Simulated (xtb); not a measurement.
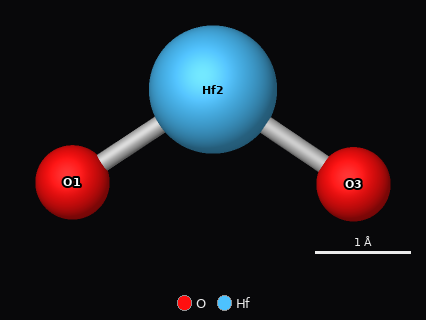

*The structure as given in the input (ball-and-stick view, seen on its broad side; atoms are numbered from 1 in the order of the input). Sticks mark near contacts.*

Bond lengths as drawn: Hf–O 1.78 Å.

# Geometry relaxation, with input and output: HfO2 (part 1 of 2)

- system: HfO2, SMILES [O]=[Hf]=[O]
- method: GFN2-xTB (xtb 6.7.1)

The geometry comes from this level: GFN2-xTB.

Input file (struc.tmol)
```
$coord
      1.312414793553      2.429318522251      0.789111835121  o
      0.631470881805     -0.869198428283      0.636932190305  hf
     -1.943885675358     -1.560120093969     -1.426044025426  o
$end
```

File .CHRG
```
0
```

File .UHF
```
0
```

Run as:
```bash
xtb --opt vtight --gfn 2 --parallel 1 -- struc.tmol > run.log
```

The program's output
```
* xtb version 6.7.1
   ID    Z sym.   atoms
    1    8 o      1, 3
    2   72 hf     2

           -------------------------------------------------
          |                Calculation Setup                |
           -------------------------------------------------

          program call               : xtb --opt vtight --gfn 2 --parallel 1 -- struc.tmol
          coordinate file            : struc.tmol
          omp threads                :                     1

           -------------------------------------------------
          |                 G F N 2 - x T B                 |
           -------------------------------------------------

      * Hamiltonian:
        H0-scaling (s, p, d)           1.850000    2.230000    2.230000
        zeta-weighting                 0.500000
      * Dispersion:
        s8                             2.700000
        a1                             0.520000
        a2                             5.000000
        s9                             5.000000
      * Repulsion:
        kExp                           1.500000    1.000000
        rExp                           1.000000
      * Coulomb:
        alpha                          2.000000
        third order                    shell-resolved
        anisotropic                    true
        a3                             3.000000
        a5                             4.000000
        cn-shift                       1.200000
        cn-exp                         4.000000
        max-rad                        5.000000

          ...................................................
          :                      SETUP                      :
          :.................................................:
          :  # basis functions                  18          :
          :  # atomic orbitals                  17          :
          :  # shells                            7          :
          :  # electrons                        16          :
          :  max. iterations                   250          :
          :  Hamiltonian                  GFN2-xTB          :
          :  restarted?                      false          :
          :  GBSA solvation                  false          :
          :  PC potential                    false          :
          :  electronic temp.          300.0000000     K    :
          :  accuracy                    1.0000000          :
          :  -> integral cutoff          0.2500000E+02      :
          :  -> integral neglect         0.1000000E-07      :
          :  -> SCF convergence          0.1000000E-05 Eh   :
          :  -> wf. convergence          0.1000000E-03 e    :
          :  Broyden damping             0.4000000          :
          :  net charge                          0          :
          :  unpaired electrons                  0          :
          ...................................................

 iter      E             dE          RMSdq      gap      omega  full diag
   1      5.6125517  0.561255E+01  0.530E+01    0.01       0.0  T
   2     -6.1951556 -0.118077E+02  0.367E+01   27.02       1.0  T
   3     -7.0327180 -0.837562E+00  0.271E+01   14.52       1.0  T
   4     -8.0311988 -0.998481E+00  0.243E+01    8.10       1.0  T
   5     -7.7873560  0.243843E+00  0.237E+01    9.36       1.0  T
   6      3.8780402  0.116654E+02  0.662E+01    0.08       1.0  T
   7     -9.2483658 -0.131264E+02  0.791E+00    1.12       1.0  T
   8     -9.4996598 -0.251294E+00  0.904E+00    1.56       1.0  T
   9     -9.5091853 -0.952545E-02  0.141E+01    2.67       1.0  T
  10     -9.4156426  0.935427E-01  0.117E+01    1.30       1.0  T
  11     -9.5130161 -0.973735E-01  0.127E+01    2.69       1.0  T
  12     -9.3164297  0.196586E+00  0.126E+01    3.65       1.0  T
  13     -9.3484561 -0.320265E-01  0.112E+01    3.55       1.0  T
  14     -9.5538820 -0.205426E+00  0.641E+00    2.50       1.0  T
  15     -9.5392340  0.146480E-01  0.620E+00    2.67       1.0  T
  16     -9.5376659  0.156813E-02  0.386E+00    2.77       1.0  T
  17     -9.5524515 -0.147856E-01  0.230E+00    2.68       1.0  T
  18     -9.5625908 -0.101393E-01  0.150E+00    2.54       1.0  T
  19     -9.5636294 -0.103860E-02  0.140E+00    2.51       1.0  T
  20     -9.5628515  0.777863E-03  0.147E+00    2.53       1.0  T
  21     -9.5628329  0.185922E-04  0.113E+00    2.56       1.0  T
  22     -9.5642904 -0.145751E-02  0.704E-01    2.54       1.0  T
  23     -9.5646521 -0.361643E-03  0.472E-01    2.39       1.0  T
  24     -9.5590179  0.563420E-02  0.978E-01    2.28       1.0  T
  25     -9.5602518 -0.123390E-02  0.874E-01    2.30       1.0  T
  26     -9.5653738 -0.512200E-02  0.264E-01    2.46       1.0  T
  27     -9.5654447 -0.708828E-04  0.153E-01    2.47       1.0  T
  28     -9.5652852  0.159447E-03  0.177E-01    2.45       1.0  T
  29     -9.5654405 -0.155302E-03  0.730E-02    2.47       1.0  T
  30     -9.5654719 -0.313348E-04  0.858E-03    2.48       6.7  T
  31     -9.5654719  0.670737E-08  0.582E-03    2.48       9.9  T
  32     -9.5654719 -0.868305E-07  0.213E-03    2.48      27.2  T
  33     -9.5654720 -0.106215E-07  0.130E-03    2.48      44.5  T
  34     -9.5654720 -0.351323E-08  0.100E-04    2.48     575.3  T
  35     -9.5654720 -0.374794E-10  0.597E-05    2.48     967.5  T

   *** convergence criteria satisfied after 35 iterations ***

         #    Occupation            Energy/Eh            Energy/eV
      -------------------------------------------------------------
         1        2.0000           -0.7139308             -19.4270
         2        2.0000           -0.6648901             -18.0926
         3        2.0000           -0.5199647             -14.1490
         4        2.0000           -0.4607077             -12.5365
         5        2.0000           -0.4407168             -11.9925
         6        2.0000           -0.4237742             -11.5315
         7        2.0000           -0.4201876             -11.4339
         8        2.0000           -0.4181764             -11.3792 (HOMO)
         9                         -0.3269836              -8.8977 (LUMO)
        10                         -0.2833126              -7.7093
        11                         -0.2773370              -7.5467
        12                         -0.2640683              -7.1857
        13                         -0.2161445              -5.8816
       ...                                ...                  ...
        17                          0.1640106               4.4630
      -------------------------------------------------------------
                  HL-Gap            0.0911927 Eh            2.4815 eV
             Fermi-level           -0.3725800 Eh          -10.1384 eV

 SCC (total)                   0 d,  0 h,  0 min,  0.010 sec
 SCC setup                      ...        0 min,  0.000 sec (  1.446%)
 Dispersion                     ...        0 min,  0.000 sec (  0.462%)
 classical contributions        ...        0 min,  0.000 sec (  0.252%)
 integral evaluation            ...        0 min,  0.001 sec (  9.972%)
 iterations                     ...        0 min,  0.007 sec ( 73.890%)
 molecular gradient             ...        0 min,  0.001 sec ( 12.427%)
 printout                       ...        0 min,  0.000 sec (  1.224%)

         :::::::::::::::::::::::::::::::::::::::::::::::::::::
         ::                     SUMMARY                     ::
         :::::::::::::::::::::::::::::::::::::::::::::::::::::
         :: total energy              -9.534865216150 Eh    ::
         :: gradient norm              0.000135248697 Eh/a0 ::
         :: HOMO-LUMO gap              2.481480855420 eV    ::
         ::.................................................::
         :: SCC energy                -9.565471958484 Eh    ::
         :: -> isotropic ES            0.042817728025 Eh    ::
         :: -> anisotropic ES          0.016396278770 Eh    ::
         :: -> anisotropic XC         -0.012594741152 Eh    ::
         :: -> dispersion             -0.001317518551 Eh    ::
         :: repulsion energy           0.030606742334 Eh    ::
         :: add. restraining           0.000000000000 Eh    ::
         :: total charge              -0.000000000000 e     ::
         :::::::::::::::::::::::::::::::::::::::::::::::::::::

      -----------------------------------------------------------
     |                   =====================                   |
     |                        A N C O P T                        |
     |                   =====================                   |
     |               Approximate Normal Coordinate               |
     |                Rational Function Optimizer                |
      -----------------------------------------------------------
      -----------------------------------------------------------
     |                   =====================                   |
     |                        A N C O P T                        |
     |                   =====================                   |
     |               Approximate Normal Coordinate               |
     |                Rational Function Optimizer                |
      -----------------------------------------------------------

          ...................................................
          :                      SETUP                      :
          :.................................................:
          :   optimization level         verytight          :
          :   max. optcycles                   200          :
          :   ANC micro-cycles                  20          :
          :   degrees of freedom                 3          :
          :.................................................:
          :   RF solver                   davidson          :
          :   write xtbopt.log                true          :
          :   linear?                        false          :
          :   energy convergence         0.1000000E-06 Eh   :
          :   grad. convergence          0.2000000E-03 Eh/α :
          :   maxmium RF displ.          1.0000000          :
          :   Hlow (freq-cutoff)         0.1000000E-01      :
          :   Hmax (freq-cutoff)         5.0000000          :
          :   S6 in model hess.         20.0000000          :
          ...................................................

generating ANC from exact Hessian ...
Using Lindh-Hessian (1995)
 Shifting diagonal of input Hessian by    0.0000000000000000
 Lowest  eigenvalues of input Hessian
    0.000000    0.000000    0.000000    0.000000    0.000000    0.000000
    0.047612    0.698388    1.006126
 Highest eigenvalues
    0.000000    0.000000    0.000000    0.047612    0.698388    1.006126

........................................................................
.............................. CYCLE    1 ..............................
........................................................................
```

Time and hardware: the xtb run behind this (3 atoms in its input) took 0.09 s on one thread of AMD EPYC (Zen 3). The host was shared, so the time is rough.
